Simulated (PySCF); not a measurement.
# Geometry relaxation of Si$_{2}$H$_{5}$O

The run: geometry relaxation of Si$_{2}$H$_{5}$O, multiplicity 2, SMILES [SiH2]O[SiH3]. Method and program: PBE0-D3(BJ)/def2-SVP geometry optimisation, gas phase (PySCF 2.14.0).

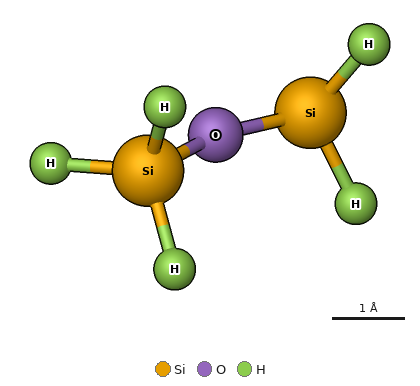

Fig. 1: The input geometry (ball-and-stick view, seen at a tilt).

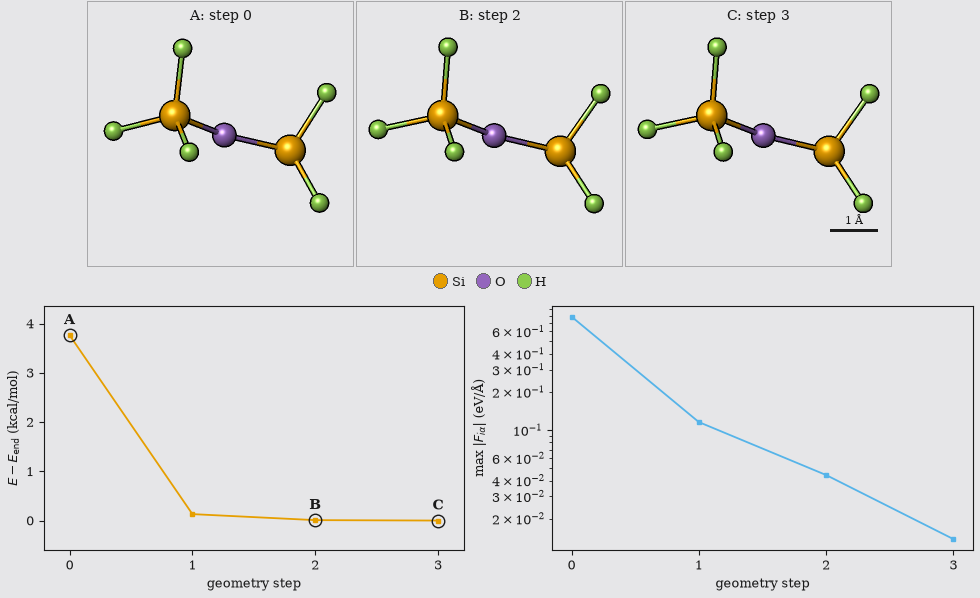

Fig. 2: Frames of the relaxation (ball-and-stick view, seen at a tilt) above the curves, on which the letters mark them (steps are counted from 0).

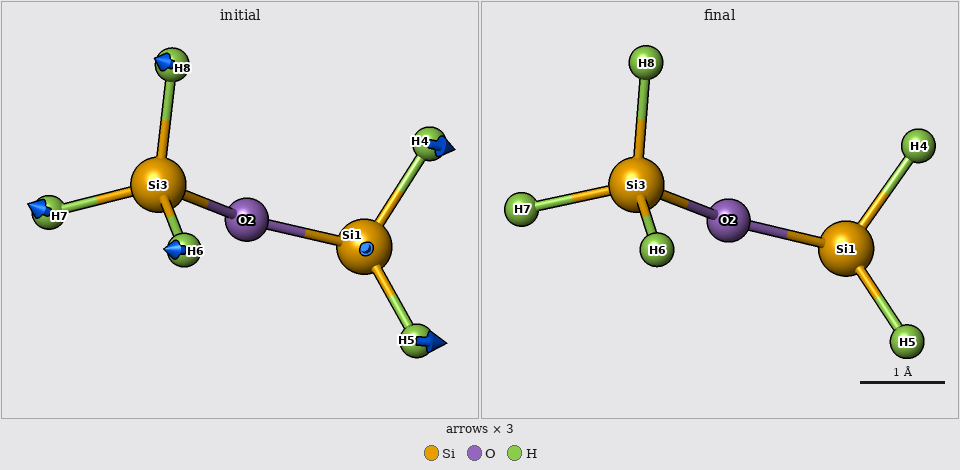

Fig. 3: Before (left) and after (right) the relaxation, at one scale (ball-and-stick view, seen at a tilt). The blue arrows give the displacements, magnified 3 times. Over 3 geometry steps the energy falls by 3.76 kcal/mol. Largest force component: 0.79 eV/Å at the start, 0.014 eV/Å at the end. The atom that moves furthest after the best rigid fit is H5 (0.13 Å). By element the largest moves are H 0.13 Å, Si 0.06 Å, O 0.02 Å. Among the contacts that change: Si1–H4 1.456 → 1.501 Å, O2–Si3 1.617 → 1.652 Å, Si3–H6 1.462 → 1.494 Å. Among the angles that change: H4–Si1–H5 115.9° → 110.0°, O2–Si3–H7 104.7° → 109.0°, H7–Si3–H8 112.8° → 109.4°. (Atoms are counted from 1 in the order of the input.)

The input that produced these results follows, with the program's output.

### Input file
```
{"job": {"xc": "PBE0", "basis": "def2-SVP", "d3": "d3bj", "grid": 1, "kind": "geom"}, "charge": 0, "multiplicity": 2}
Si     1.539033    -0.277483     0.125658
O     -0.042083    -0.068933    -0.180571
Si    -1.595335     0.340017     0.009914
H      2.142252     1.036551     0.299948
H      1.660970    -1.187639     1.256003
H     -2.051597    -0.210208     1.285626
H     -2.278639    -0.259648    -1.131738
H     -1.663701     1.799994     0.006793
```

The first line tells a small driver script what to run in PySCF; the rest is the geometry in Å.

Run as:
```bash
OMP_NUM_THREADS=1 python <driver script> task.json out
```

### Output
```
step   0  E = -656.64635931  max force = 0.015277
step   1  E = -656.65214931  max force = 0.002250
step   2  E = -656.65234407  max force = 0.000859
step   3  E = -656.65235792  max force = 0.000267
optimisation converged
```

### Trajectory as extended XYZ (Å, eV, eV/Å), 4 frames, from step=0 to step=3
```
8
Properties=species:S:1:pos:R:3:forces:R:3 step=0 energy=-17868.25756
Si    1.5390   -0.2775    0.1257    0.3026  -0.4045  -0.7856
O    -0.0421   -0.0689   -0.1806    0.5122  -0.2401  -0.2856
Si   -1.5953    0.3400    0.0099   -0.1647  -0.0019  -0.0840
H     2.1423    1.0366    0.2999    0.4795   0.6646   0.2799
H     1.6610   -1.1876    1.2560    0.2525  -0.3807   0.7351
H    -2.0516   -0.2102    1.2856   -0.4359  -0.1526   0.5040
H    -2.2786   -0.2596   -1.1317   -0.6284  -0.1118  -0.3767
H    -1.6637    1.8000    0.0068   -0.3177   0.6270   0.0128
8
Properties=species:S:1:pos:R:3:forces:R:3 step=1 energy=-17868.41512
Si    1.5993   -0.2988    0.1107    0.0361   0.0328   0.1049
O    -0.0113   -0.0825   -0.1878   -0.1157   0.0347   0.0196
Si   -1.6080    0.3288   -0.0226   -0.0272   0.0188   0.0297
H     2.2702    1.0207    0.3716   -0.0459   0.0120  -0.0823
H     1.7979   -1.1630    1.3245   -0.0577  -0.0426  -0.0546
H    -2.1504   -0.2138    1.2619    0.0462   0.0047  -0.0266
H    -2.4067   -0.2319   -1.1534    0.1080  -0.0211   0.0050
H    -1.7671    1.8163   -0.0235    0.0562  -0.0393   0.0043
8
Properties=species:S:1:pos:R:3:forces:R:3 step=2 energy=-17868.42042
Si    1.5964   -0.2963    0.1141   -0.0442  -0.0034  -0.0203
O    -0.0149   -0.0781   -0.1764   -0.0049   0.0086   0.0227
Si   -1.6083    0.3316   -0.0137    0.0060   0.0005   0.0070
H     2.2570    1.0325    0.3402    0.0041  -0.0064   0.0066
H     1.7790   -1.1793    1.3141    0.0093   0.0128   0.0029
H    -2.1503   -0.2117    1.2689    0.0087  -0.0024  -0.0122
H    -2.3782   -0.2403   -1.1553    0.0132   0.0008  -0.0005
H    -1.7581    1.8182   -0.0117    0.0077  -0.0105  -0.0062
8
Properties=species:S:1:pos:R:3:forces:R:3 step=3 energy=-17868.42079
Si    1.5942   -0.2961    0.1145   -0.0050  -0.0021  -0.0003
O    -0.0168   -0.0760   -0.1679    0.0070   0.0021   0.0138
Si   -1.6106    0.3308   -0.0134    0.0018  -0.0024  -0.0058
H     2.2584    1.0314    0.3373    0.0034  -0.0009  -0.0035
H     1.7830   -1.1726    1.3183    0.0044   0.0024  -0.0005
H    -2.1554   -0.2165    1.2652   -0.0061   0.0005  -0.0011
H    -2.3709   -0.2418   -1.1606   -0.0014  -0.0006  -0.0032
H    -1.7596    1.8168   -0.0133   -0.0040   0.0011   0.0006
```

### Summary

```tsv
quantity	value
outcome	converged
total energy	−656.652358 hartree
⟨S²⟩	0.751
dipole moment	0.21 D
point group	C1
hardware	1 CPU thread, shared host
wall time	8.2 s
peak memory	0.45 GiB
```

Hardware used: one thread of Arm Neoverse V2. The machine was shared with other jobs.
